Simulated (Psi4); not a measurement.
Molecule: C₄H₇N, SMILES CC(C)C#N.

```xyz
12

C     -1.2617    -0.3872     0.2805
C      0.0459     0.3909     0.2384
C      1.2399    -0.5226     0.0004
C     -0.0127     1.4219    -0.7830
N     -0.0618     2.2382    -1.6166
H     -2.1259     0.2722     0.4639
H     -1.4280    -0.9145    -0.6751
H     -1.2187    -1.1407     1.0860
H      0.1827     0.9108     1.2088
H      2.1886     0.0387    -0.0192
H      1.1343    -1.0533    -0.9620
H      1.2956    -1.2767     0.8046
```

Unscaled harmonic wavenumbers and double-harmonic intensities, SVWN-RPA/6-31+G(d) with Psi4 1.11, at a geometry relaxed at this level, isolated molecule. Modes within 2 cm⁻¹ of each other count as one line, with their intensities summed. Lorentzian lines of 12 cm⁻¹ full width. Close modes add up in the curve.

**Which lines are the most intense, and is the structure a minimum?**

The most intense lines lie at 2993.4 cm⁻¹ (28.0 km/mol), 1463.5 cm⁻¹ (19.5 km/mol) and 3077.7 cm⁻¹ (19.1 km/mol). It has no imaginary mode, so it is a minimum.

```
       cm⁻¹  km/mol
      178.6     4.3
      212.5     2.1
      224.3     0.0
      282.9     0.6
      344.8     0.1
      544.5     1.3
      560.1     0.1
      784.5     0.4
      907.7     3.6
      938.6     3.5
      954.0     0.5
     1090.9     5.4
     1127.5     2.0
     1163.8     2.7
     1272.2     0.1
     1307.5     4.7
     1352.7    15.5
     1374.3     9.5
1437.5 (×2)     8.0
     1453.4    16.3
     1463.5    19.5
     2309.7    15.8
     2967.8     2.3
2993.4 (×2)    28.0
3077.7 (×2)    19.1
3088.2 (×2)    17.3
```

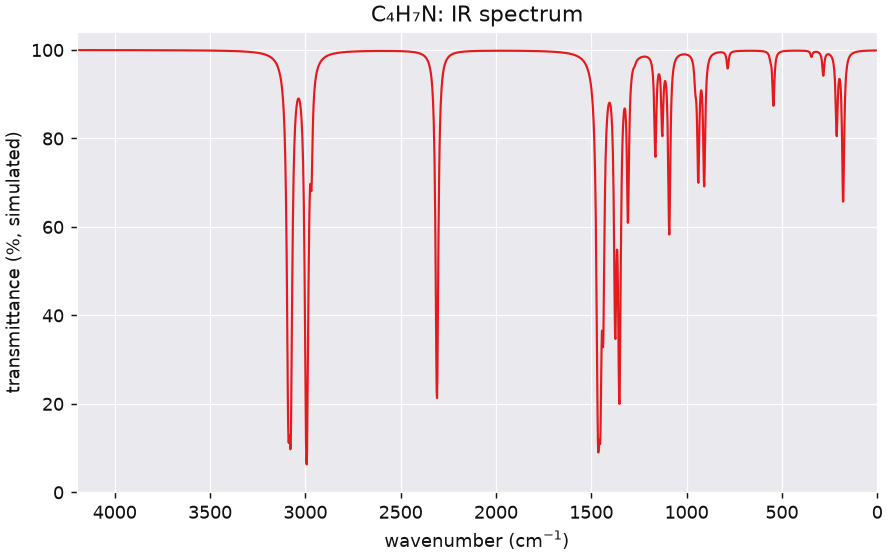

Note: double-zeta basis.

Run time: the Psi4 run behind this (12 atoms in its input) took 8.3 min on one thread of AMD EPYC 7B13 (Zen 3). Launch command: `psi4 -i input.in -o input.out -n 1`. The host was shared with other jobs, which can slow a run.
